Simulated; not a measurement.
# Run report: ZrH₂SClF₃, nudged elastic band

ZrH₂SClF₃, computed with RKS PBE/def2-SVP.

It belongs to a series of runs on one base structure; here: band between the two ends. Figures and captions count atoms from 1; the log counts them from 0 in places.

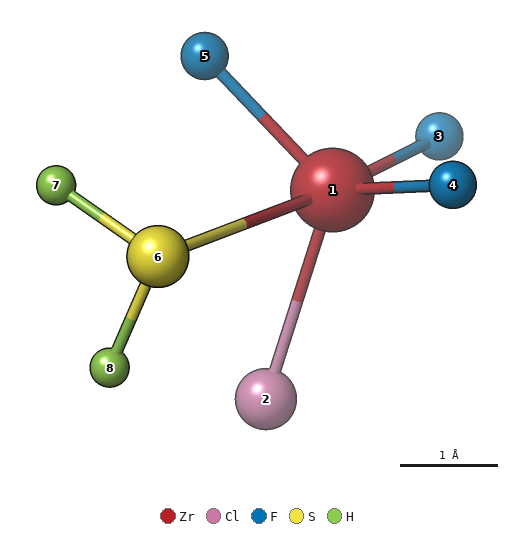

The starting structure (ball-and-stick view, seen at a tilt; atoms are numbered from 1 in the order of the input). Sticks mark near contacts. Bond lengths as drawn: Cl–Zr 2.39 Å, F–Zr 1.91 to 1.92 Å, H–S 1.36 Å and S–Zr 3.04 Å.

**The input**
```yaml
crystal:
  periodic: [false, false, false]
  atoms:
    - { symbol: Zr, position_ang: [0.021049, 0.049788, 0.042397] }
    - { symbol: Cl, position_ang: [0.363873, -0.050227, 2.40157] }
    - { symbol: F, position_ang: [1.807152, -0.079467, -0.607574] }
    - { symbol: F, position_ang: [-0.500946, 1.743591, -0.672343] }
    - { symbol: F, position_ang: [-0.75744, -1.494702, -0.787639] }
    - { symbol: S, position_ang: [-2.893086, 0.168939, 0.903436] }
    - { symbol: H, position_ang: [-3.136682, -1.148434, 0.654085] }
    - { symbol: H, position_ang: [-2.66402, -0.06229, 2.226167] }
basis:
  gaussian: { orbitals: def2-SVP }
hamiltonian:
  xc: pbe
neb:
  order_check: false
  images: 9
  f_tol: 0.05
  max_iterations: 60
  spring: 20.0
  final_atoms:
    - { symbol: Zr, position_ang: [-0.17943904, 0.43804994, -0.01940931] }
    - { symbol: Cl, position_ang: [-0.23402761, 1.85665429, 1.89463165] }
    - { symbol: F, position_ang: [0.33760986, -1.37894501, 0.30819654] }
    - { symbol: F, position_ang: [1.35264282, 1.08641182, -0.95036791] }
    - { symbol: F, position_ang: [-1.53305041, 0.6748321, -1.35503933] }
    - { symbol: S, position_ang: [-2.64680323, -0.5787173, 1.32720049] }
    - { symbol: H, position_ang: [-2.81804931, -1.72496031, 0.6074272] }
    - { symbol: H, position_ang: [-2.03898307, -1.24612754, 2.34745968] }
  initial_path:
    images:
      - { positions_ang: [[0.021049, 0.049788, 0.042397], [0.363873, -0.050227, 2.40157], [1.807152, -0.079467, -0.607574], [-0.500946, 1.743591, -0.672343], [-0.75744, -1.494702, -0.787639], [-2.893086, 0.168939, 0.903436], [-3.136682, -1.148434, 0.654085], [-2.66402, -0.06229, 2.226167]] }
      - { positions_ang: [[0.01756986, 0.04024812, 0.03538188], [0.28732101, -0.03817581, 2.49670038], [1.82089389, -0.06216227, -0.61352138], [-0.58667204, 1.71738381, -0.67063177], [-0.78953032, -1.51952384, -0.76106213], [-2.85604956, 0.13409845, 0.89970406], [-3.20016547, -1.09534611, 0.54113134], [-2.45346737, -0.04932436, 2.23239662]] }
      - { positions_ang: [[0.01409071, 0.03070825, 0.02836676], [0.21076903, -0.02612462, 2.59183076], [1.83463578, -0.04485753, -0.61946875], [-0.67239809, 1.69117663, -0.66892054], [-0.82162063, -1.54434567, -0.73448526], [-2.81901311, 0.0992579, 0.89597212], [-3.26364894, -1.04225822, 0.42817768], [-2.24291475, -0.03635872, 2.23862623]] }
      - { positions_ang: [[0.01061157, 0.02116837, 0.02135163], [0.13421704, -0.01407343, 2.68696113], [1.84837767, -0.0275528, -0.62541613], [-0.75812413, 1.66496944, -0.6672093], [-0.85371095, -1.56916751, -0.70790838], [-2.78197667, 0.06441735, 0.89224018], [-3.32713242, -0.98917034, 0.31522402], [-2.03236212, -0.02339308, 2.24485585]] }
      - { positions_ang: [[0.00713242, 0.01162849, 0.01433651], [0.05766505, -0.00202224, 2.78209151], [1.86211956, -0.01024806, -0.63136351], [-0.84385017, 1.63876225, -0.66549807], [-0.88580126, -1.59398935, -0.68133151], [-2.74494022, 0.02957679, 0.88850825], [-3.39061589, -0.93608245, 0.20227036], [-1.8218095, -0.01042744, 2.25108546]] }
      - { positions_ang: [[0.00365328, 0.00208861, 0.00732139], [-0.01888693, 0.01002895, 2.87722189], [1.87586145, 0.00705667, -0.63731088], [-0.92957621, 1.61255507, -0.66378684], [-0.91789158, -1.61881118, -0.65475464], [-2.70790378, -0.00526376, 0.88477631], [-3.45409936, -0.88299456, 0.0893167], [-1.61125687, 0.00253819, 2.25731508]] }
      - { positions_ang: [[-0.03296519, 0.08928088, 0.00197525], [-0.06191507, 0.37935402, 2.68070384], [1.56821114, -0.27014366, -0.4482094], [-0.47313241, 1.50732642, -0.72110305], [-1.04092335, -1.16008253, -0.79481158], [-2.69568367, -0.11995447, 0.97326114], [-3.32688935, -1.05138771, 0.1929388], [-1.69680211, -0.24719495, 2.275344]] }
      - { positions_ang: [[-0.06958365, 0.17647315, -0.00337089], [-0.1049432, 0.74867909, 2.48418579], [1.26056082, -0.547344, -0.25910791], [-0.0166886, 1.40209777, -0.77841927], [-1.16395511, -0.70135387, -0.93486852], [-2.68346356, -0.23464518, 1.06174598], [-3.19967934, -1.21978086, 0.2965609], [-1.78234735, -0.4969281, 2.29337292]] }
      - { positions_ang: [[-0.10620212, 0.26366541, -0.00871703], [-0.14797134, 1.11800416, 2.28766775], [0.9529105, -0.82454434, -0.07000643], [0.4397552, 1.29686912, -0.83573548], [-1.28698688, -0.24262521, -1.07492546], [-2.67124345, -0.34933588, 1.15023082], [-3.07246933, -1.38817401, 0.400183], [-1.86789259, -0.74666125, 2.31140184]] }
      - { positions_ang: [[-0.14282058, 0.35085768, -0.01406317], [-0.19099947, 1.48732922, 2.0911497], [0.64526018, -1.10174467, 0.11909506], [0.89619901, 1.19164047, -0.8930517], [-1.41001865, 0.21610344, -1.21498239], [-2.65902334, -0.46402659, 1.23871565], [-2.94525932, -1.55656716, 0.5038051], [-1.95343783, -0.99639439, 2.32943076]] }
      - { positions_ang: [[-0.17943904, 0.43804994, -0.01940931], [-0.23402761, 1.85665429, 1.89463165], [0.33760986, -1.37894501, 0.30819654], [1.35264282, 1.08641182, -0.95036791], [-1.53305041, 0.6748321, -1.35503933], [-2.64680323, -0.5787173, 1.32720049], [-2.81804931, -1.72496031, 0.6074272], [-2.03898307, -1.24612754, 2.34745968]] }
```

Run as:
```bash
dft run input.yaml --threads 4 --pin off --max-ram 5120MiB --backend cpu --events-out ev --progress --plain --runs-dir out
```

**What the program printed**
```
Engine: dft, aarch64-unknown-linux-gnu
Functional definition: PBE
  parameter kappa = 0.804
  parameter beta = 0.06672455060314922
  exchange = pbe_x(kappa = kappa, mu = beta*pi^2/3)
  correlation = pbe_c(beta = beta)
1238 factors; their error is unknown
mean field evaluation 1: about -32794.6711 eV, gradient 6.0e1 eV
mean field evaluation 2: about -32717.5645 eV, gradient 2.3e2 eV
mean field evaluation 4: about -32800.2104 eV, gradient 1.3e1 eV
mean field evaluation 8: about -32800.5237 eV, gradient 1.3e-1 eV
mean field evaluation 16: about -32800.4636 eV, gradient 2.9e-4 eV
mean field -32800.46356917 eV, -1205.3948032144 hartree, gradient 6.5e-5 eV, S^2 0.000000; 0 other end points of the search recorded, 0 dependent functions left out
the calculation of the forces begins
reference -32800.46364689 eV, -1205.3948060704 hartree; 37, 37 occupied and 82, 82 virtual orbitals, 1238 factors
1238 factors; their error is unknown
mean field evaluation 32: about -32800.4816 eV, gradient 2.1e-3 eV
mean field -32800.48158367 eV, -1205.3954652348 hartree, gradient 4.5e-5 eV, S^2 0.000000; 0 other end points of the search recorded, 0 dependent functions left out
[... from here on the field's lines of each further geometry are left out, up to the last ...]
NEB iter   1: max|band force component| = 3.413e1 eV/Å  barrier→ = 13.5290 eV  barrier← = 13.5470 eV  Δτ_max = 0.2000 Å  (313 SCF iters)
NEB iter   2: max|band force component| = 6.991e0 eV/Å  barrier→ = 2.3162 eV  barrier← = 2.3342 eV  Δτ_max = 0.2000 Å  (299 SCF iters)
NEB iter   3: max|band force component| = 5.447e0 eV/Å  barrier→ = 1.7741 eV  barrier← = 1.7921 eV  Δτ_max = 0.2000 Å  (299 SCF iters)
NEB iter   4: max|band force component| = 5.091e0 eV/Å  barrier→ = 1.2656 eV  barrier← = 1.2836 eV  Δτ_max = 0.1959 Å  (285 SCF iters)
NEB iter   5: max|band force component| = 5.163e0 eV/Å  barrier→ = 1.0004 eV  barrier← = 1.0185 eV  Δτ_max = 0.1970 Å  (284 SCF iters)
NEB iter   6: max|band force component| = 4.699e0 eV/Å  barrier→ = 0.7551 eV  barrier← = 0.7731 eV  Δτ_max = 0.1960 Å  (278 SCF iters)
NEB iter   7: max|band force component| = 4.975e0 eV/Å  barrier→ = 0.6404 eV  barrier← = 0.6584 eV  Δτ_max = 0.1911 Å  (268 SCF iters)
NEB iter   8: max|band force component| = 4.908e0 eV/Å  barrier→ = 0.5700 eV  barrier← = 0.5880 eV  Δτ_max = 0.1782 Å  (266 SCF iters)
NEB iter   9: max|band force component| = 5.203e0 eV/Å  barrier→ = 0.5537 eV  barrier← = 0.5718 eV  Δτ_max = 0.1340 Å  (270 SCF iters)
NEB iter  10: max|band force component| = 4.991e0 eV/Å  barrier→ = 0.5628 eV  barrier← = 0.5808 eV  Δτ_max = 0.1769 Å  (255 SCF iters)
NEB iter  11: max|band force component| = 4.434e0 eV/Å  barrier→ = 0.6165 eV  barrier← = 0.6345 eV  Δτ_max = 0.1962 Å  (265 SCF iters)
NEB iter  12: max|band force component| = 5.560e0 eV/Å  barrier→ = 0.5944 eV  barrier← = 0.6124 eV  Δτ_max = 0.1876 Å  (279 SCF iters)
NEB iter  13: max|band force component| = 3.879e0 eV/Å  barrier→ = 0.5457 eV  barrier← = 0.5637 eV  Δτ_max = 0.2000 Å  (275 SCF iters)
NEB iter  14: max|band force component| = 2.572e0 eV/Å  barrier→ = 0.4936 eV  barrier← = 0.5116 eV  Δτ_max = 0.1970 Å  (270 SCF iters)
NEB iter  15: max|band force component| = 1.165e0 eV/Å  barrier→ = 0.3933 eV  barrier← = 0.4113 eV  Δτ_max = 0.1952 Å  (269 SCF iters)
NEB iter  16: max|band force component| = 3.913e-1 eV/Å  barrier→ = 0.2803 eV  barrier← = 0.2983 eV  CI = image 5  Δτ_max = 0.1093 Å  (258 SCF iters)
NEB iter  17: max|band force component| = 3.110e-1 eV/Å  barrier→ = 0.2527 eV  barrier← = 0.2707 eV  CI = image 5  Δτ_max = 0.0698 Å  (251 SCF iters)
NEB iter  18: max|band force component| = 1.423e-1 eV/Å  barrier→ = 0.2450 eV  barrier← = 0.2630 eV  CI = image 5  Δτ_max = 0.1166 Å  (246 SCF iters)
NEB iter  19: max|band force component| = 2.199e-1 eV/Å  barrier→ = 0.2417 eV  barrier← = 0.2597 eV  CI = image 5  Δτ_max = 0.0403 Å  (262 SCF iters)
NEB iter  20: max|band force component| = 1.283e-1 eV/Å  barrier→ = 0.2403 eV  barrier← = 0.2583 eV  CI = image 5  Δτ_max = 0.0491 Å  (243 SCF iters)
NEB iter  21: max|band force component| = 6.643e-2 eV/Å  barrier→ = 0.2383 eV  barrier← = 0.2563 eV  CI = image 5  Δτ_max = 0.0574 Å  (240 SCF iters)
NEB iter  22: max|band force component| = 7.079e-2 eV/Å  barrier→ = 0.2369 eV  barrier← = 0.2549 eV  CI = image 5  Δτ_max = 0.0580 Å  (239 SCF iters)
NEB iter  23: max|band force component| = 4.846e-2 eV/Å  barrier→ = 0.2361 eV  barrier← = 0.2541 eV  CI = image 5  Δτ_max = 0.0331 Å  (241 SCF iters)
NEB iter  24: max|band force component| = 4.175e-1 eV/Å  barrier→ = 0.2356 eV  barrier← = 0.2536 eV  CI = image 5  Δτ_max = 0.0579 Å  (26 SCF iters)
the calculation of the forces begins
reference -32800.45398975 eV, -1205.3944511773 hartree; 37, 37 occupied and 82, 82 virtual orbitals, 1238 factors
1238 factors; their error is unknown
mean field -32800.22834714 eV, -1205.3861589640 hartree, gradient 6.9e-5 eV, S^2 0.000000; 1 other end points of the search recorded, 0 dependent functions left out
the calculation of the forces begins
reference -32800.22842492 eV, -1205.3861618226 hartree; 37, 37 occupied and 82, 82 virtual orbitals, 1238 factors
NEB iter  25: max|band force component| = 3.710e-2 eV/Å  barrier→ = 0.2352 eV  barrier← = 0.2532 eV  CI = image 5  Δτ_max = 0.0000 Å  (504 SCF iters)
```

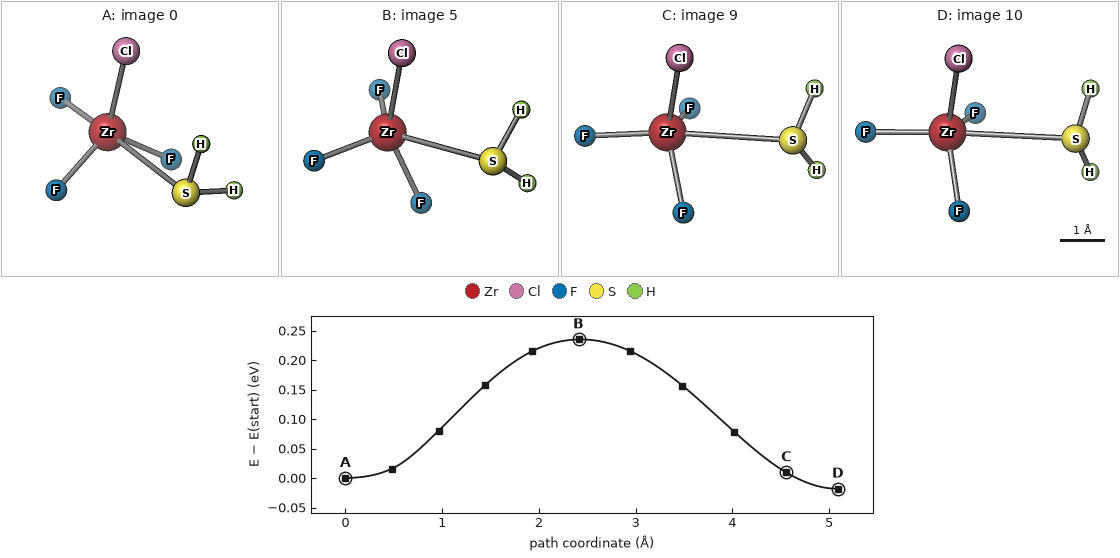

Images of the last band (counted from 0; ball-and-stick, seen at a tilt) above the energy along the path; the line is a cubic interpolation that uses the forces. The highest image is number 5, 0.235 eV above the start and 0.253 eV above the end (the climbing image); the end lies 0.018 eV below the start. The path is 5.09 Å long. The band converged in 25 iterations.

```
Total energy: -32800.22842492 eV, -1205.3861618226 hartree
Atom 0 at    -0.131218     0.297669    -0.027166 Å, force    -0.003090    -0.033979    -0.003832 eV/Å
Atom 1 at     0.079949     1.012711     2.274219 Å, force     0.004718     0.005495     0.015178 eV/Å
Atom 2 at     1.428776    -0.782858    -0.175548 Å, force    -0.008979     0.008749     0.000479 eV/Å
Atom 3 at     0.127906     1.943248    -0.942873 Å, force     0.007390     0.024582    -0.013075 eV/Å
Atom 4 at    -1.262774    -0.628550    -1.297475 Å, force     0.006984    -0.003987     0.000147 eV/Å
Atom 5 at    -2.693625    -0.331365     1.222048 Å, force    -0.013731     0.017877    -0.020541 eV/Å
Atom 6 at    -2.977376    -1.547417     0.674995 Å, force    -0.004330    -0.002734     0.002949 eV/Å
Atom 7 at    -2.331738    -0.836240     2.431898 Å, force     0.011038    -0.016003     0.018694 eV/Å
Dipole moment:    -0.733069    -0.493196     0.332174 e Å
this run last wrote the band of iteration 25 to [file]; this run last wrote the band within `neb.f_tol` of iteration 23 to [file]
```

**The last band as extended XYZ (Å, eV, eV/Å)**
```
8
Properties=species:S:1:pos:R:3:forces:R:3 image=0 energy=-32800.46357
Zr    0.0210    0.0498    0.0424    0.0069  -0.0008  -0.0050
Cl    0.3639   -0.0502    2.4016    0.0001  -0.0004   0.0018
F     1.8072   -0.0795   -0.6076   -0.0040   0.0000   0.0008
F    -0.5009    1.7436   -0.6723   -0.0001   0.0070   0.0026
F    -0.7574   -1.4947   -0.7876   -0.0015  -0.0046   0.0013
S    -2.8931    0.1689    0.9034   -0.0025   0.0045  -0.0153
H    -3.1367   -1.1484    0.6541   -0.0008  -0.0028   0.0043
H    -2.6640   -0.0623    2.2262    0.0018  -0.0028   0.0093
8
Properties=species:S:1:pos:R:3:forces:R:3 image=1 energy=-32800.44748
Zr   -0.0013    0.0963    0.0438   -0.0012  -0.0109   0.0048
Cl    0.3434    0.1830    2.4069    0.0052  -0.0353   0.0009
F     1.7829   -0.2219   -0.5401    0.0101   0.0354  -0.0240
F    -0.4230    1.7730   -0.7662   -0.0315  -0.0110   0.0124
F    -0.8543   -1.4161   -0.7782    0.0270  -0.0387   0.0229
S    -2.8873    0.1475    1.0170    0.0091   0.0301  -0.0038
H    -3.1554   -1.0964    0.5280   -0.0024   0.0164  -0.0070
H    -2.5651   -0.3383    2.2488   -0.0163   0.0141  -0.0063
8
Properties=species:S:1:pos:R:3:forces:R:3 image=2 energy=-32800.38309
Zr   -0.0318    0.1505    0.0235    0.0014  -0.0200  -0.0019
Cl    0.2763    0.4064    2.3867    0.0152  -0.0655   0.0154
F     1.7375   -0.3895   -0.4242    0.0284   0.0579  -0.0397
F    -0.2817    1.8363   -0.8310   -0.0566  -0.0097   0.0159
F    -0.9523   -1.2540   -0.9183    0.0377  -0.0624   0.0488
S    -2.8811    0.0396    1.0783   -0.0036   0.0420  -0.0193
H    -3.1149   -1.1980    0.5559   -0.0073   0.0328  -0.0092
H    -2.5120   -0.4640    2.2893   -0.0152   0.0249  -0.0101
8
Properties=species:S:1:pos:R:3:forces:R:3 image=3 energy=-32800.30561
Zr   -0.0653    0.2006    0.0047    0.0162  -0.0322   0.0029
Cl    0.2118    0.6267    2.3567    0.0173  -0.0595   0.0208
F     1.6597   -0.5373   -0.3143    0.0268   0.0475  -0.0317
F    -0.1384    1.8806   -0.8866   -0.0593   0.0171   0.0027
F    -1.0432   -1.0754   -1.0633    0.0332  -0.0645   0.0372
S    -2.8430   -0.0799    1.1253   -0.0135   0.0544  -0.0244
H    -3.0734   -1.3161    0.5994   -0.0112   0.0218  -0.0084
H    -2.4684   -0.5721    2.3381   -0.0095   0.0153   0.0008
8
Properties=species:S:1:pos:R:3:forces:R:3 image=4 energy=-32800.24851
Zr   -0.1009    0.2499   -0.0124    0.0026  -0.0239  -0.0116
Cl    0.1393    0.8349    2.3163    0.0253  -0.0205   0.0376
F     1.5552   -0.6622   -0.2235    0.0238   0.0124  -0.0156
F     0.0007    1.9129   -0.9292   -0.0422   0.0215  -0.0022
F    -1.1418   -0.8756   -1.1929    0.0239  -0.0340   0.0183
S    -2.7793   -0.2040    1.1706   -0.0077   0.0178  -0.0006
H    -3.0155   -1.4373    0.6414   -0.0227   0.0053  -0.0126
H    -2.4179   -0.6915    2.3897   -0.0030   0.0214  -0.0134
8
Properties=species:S:1:pos:R:3:forces:R:3 image=5 energy=-32800.22835
Zr   -0.1312    0.2977   -0.0272   -0.0031  -0.0340  -0.0038
Cl    0.0799    1.0127    2.2742    0.0047   0.0055   0.0152
F     1.4288   -0.7829   -0.1755   -0.0090   0.0087   0.0005
F     0.1279    1.9432   -0.9429    0.0074   0.0246  -0.0131
F    -1.2628   -0.6286   -1.2975    0.0070  -0.0040   0.0001
S    -2.6936   -0.3314    1.2220   -0.0137   0.0179  -0.0205
H    -2.9774   -1.5474    0.6750   -0.0043  -0.0027   0.0029
H    -2.3317   -0.8362    2.4319    0.0110  -0.0160   0.0187
8
Properties=species:S:1:pos:R:3:forces:R:3 image=6 energy=-32800.24833
Zr   -0.1198    0.2999   -0.0268   -0.0033  -0.0162  -0.0117
Cl   -0.0378    1.2362    2.1979   -0.0111   0.0431   0.0180
F     1.2786   -0.9912   -0.0004   -0.0271  -0.0258   0.0142
F     0.4575    1.8259   -1.0035    0.0361   0.0180  -0.0197
F    -1.3349   -0.4171   -1.3517   -0.0097   0.0303  -0.0207
S    -2.6669   -0.3727    1.2155    0.0117   0.0063   0.0425
H    -2.9849   -1.5863    0.6848   -0.0032  -0.0441  -0.0059
H    -2.3519   -0.8675    2.4443    0.0066  -0.0117  -0.0167
8
Properties=species:S:1:pos:R:3:forces:R:3 image=7 energy=-32800.30653
Zr   -0.1352    0.3585   -0.0399   -0.0015   0.0142  -0.0027
Cl   -0.1056    1.3683    2.1468   -0.0290   0.0498  -0.0188
F     1.0892   -1.1004    0.0192   -0.0439  -0.0267   0.0205
F     0.6866    1.7821   -1.0001    0.0572  -0.0202  -0.0108
F    -1.4546   -0.0923   -1.3754   -0.0220   0.0643  -0.0093
S    -2.6236   -0.4829    1.2596    0.0080  -0.0232   0.0142
H    -2.9460   -1.6805    0.6933    0.0122  -0.0283   0.0042
H    -2.2708   -1.0256    2.4566    0.0189  -0.0298   0.0026
8
Properties=species:S:1:pos:R:3:forces:R:3 image=8 energy=-32800.38514
Zr   -0.1296    0.3829   -0.0435    0.0057   0.0176  -0.0152
Cl   -0.1583    1.5111    2.0718   -0.0293   0.0538  -0.0212
F     0.8561   -1.2459    0.0980   -0.0585  -0.0115   0.0198
F     0.9831    1.5955   -1.0036    0.0503  -0.0463   0.0013
F    -1.5099    0.2043   -1.3724   -0.0181   0.0713  -0.0002
S    -2.6197   -0.5185    1.2749    0.0086  -0.0182   0.0090
H    -2.9477   -1.7056    0.6901    0.0198  -0.0315   0.0008
H    -2.2341   -1.0967    2.4449    0.0216  -0.0352   0.0057
8
Properties=species:S:1:pos:R:3:forces:R:3 image=9 energy=-32800.45391
Zr   -0.1420    0.4105   -0.0388   -0.0093   0.0121  -0.0065
Cl   -0.2011    1.6669    1.9912   -0.0164   0.0332  -0.0168
F     0.5942   -1.3408    0.1823   -0.0416  -0.0060   0.0146
F     1.2163    1.3538   -0.9862    0.0290  -0.0347   0.0019
F    -1.5315    0.4776   -1.3612   -0.0039   0.0469   0.0043
S    -2.6296   -0.5490    1.2886    0.0042  -0.0146   0.0067
H    -2.8994   -1.7336    0.6692    0.0190  -0.0169  -0.0012
H    -2.1669   -1.1583    2.4150    0.0190  -0.0201  -0.0030
8
Properties=species:S:1:pos:R:3:forces:R:3 image=10 energy=-32800.48158
Zr   -0.1794    0.4380   -0.0194   -0.0071   0.0153   0.0200
Cl   -0.2340    1.8567    1.8946    0.0001  -0.0198  -0.0220
F     0.3376   -1.3789    0.3082    0.0000   0.0066  -0.0028
F     1.3526    1.0864   -0.9504    0.0005  -0.0015  -0.0007
F    -1.5331    0.6748   -1.3550    0.0065  -0.0007   0.0038
S    -2.6468   -0.5787    1.3272   -0.0033  -0.0002  -0.0127
H    -2.8180   -1.7250    0.6074    0.0015   0.0047   0.0082
H    -2.0390   -1.2461    2.3475    0.0018  -0.0042   0.0062
```

**Summary**

- outcome: converged
- highest image above the start: 0.235 eV
- highest image above the end: 0.253 eV
- hardware: 4 threads of Arm Neoverse V1, 24 GiB of memory available, shared host
- wall time: 5.9 min (CPU time 22 min)
- peak memory: 0.18 GiB

Whether the highest image is a saddle point, and of what order, was not checked.
